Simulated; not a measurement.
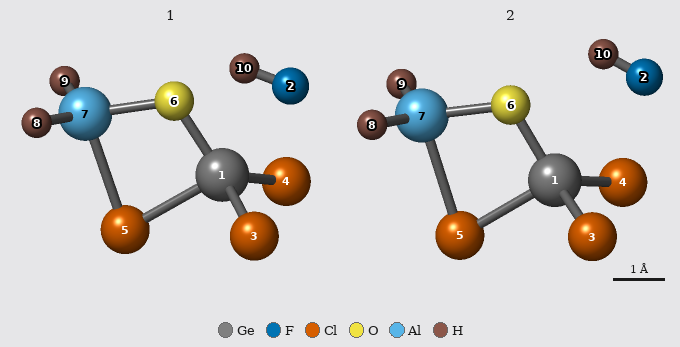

Two geometries of AlGeH₃OCl₃F, drawn at one scale. One is the start of a relaxation, the other its converged end. A ball-and-stick model, seen from a free direction.

Method: RKS PBE/def2-SVP. (no spin polarisation; force threshold 0.03 eV/Å; at most 50 steps)

Q: Which geometry has the lower energy?

A: Structure 1 is the relaxed one. The run was meant to prepare an end point of a later path (reaction) calculation, from a guessed geometry; whether the relaxed structure still is that end point isn't judged here. The largest move after the best rigid fit is that of H10, 0.50 Å. By element the largest moves are H 0.50 Å, F 0.34 Å, Ge 0.19 Å, Cl 0.16 Å, O 0.11 Å, Al 0.08 Å. Near-neighbour distances that change, for instance: Ge1–H10 2.855 → 2.285 Å, Ge1–F2 2.876 → 2.370 Å, Cl5–Al7 2.558 → 2.489 Å, F2–H10 0.933 → 0.980 Å. Bond angles that change, for instance: Cl5–Ge1–O6 92.9° → 89.5°, Cl3–Ge1–Cl5 105.9° → 102.6°, Cl4–Ge1–Cl5 105.6° → 102.5°. After 5 accepted moves (6 points after the start) the energy has fallen by 3.62 kcal/mol. Largest force component: 0.49 eV/Å at the start, 0.029 eV/Å at the end. The line search rejected the trial step at point 3 of the run, counted from 0. Cost: 20 s on 4 threads of Arm Neoverse V1 (shared host), peak memory 0.25 GiB.

Limits of the set-up: the start holds two separate molecules, 2.2 Å apart at their closest, whose relative position is a soft coordinate and is computed without a dispersion correction.
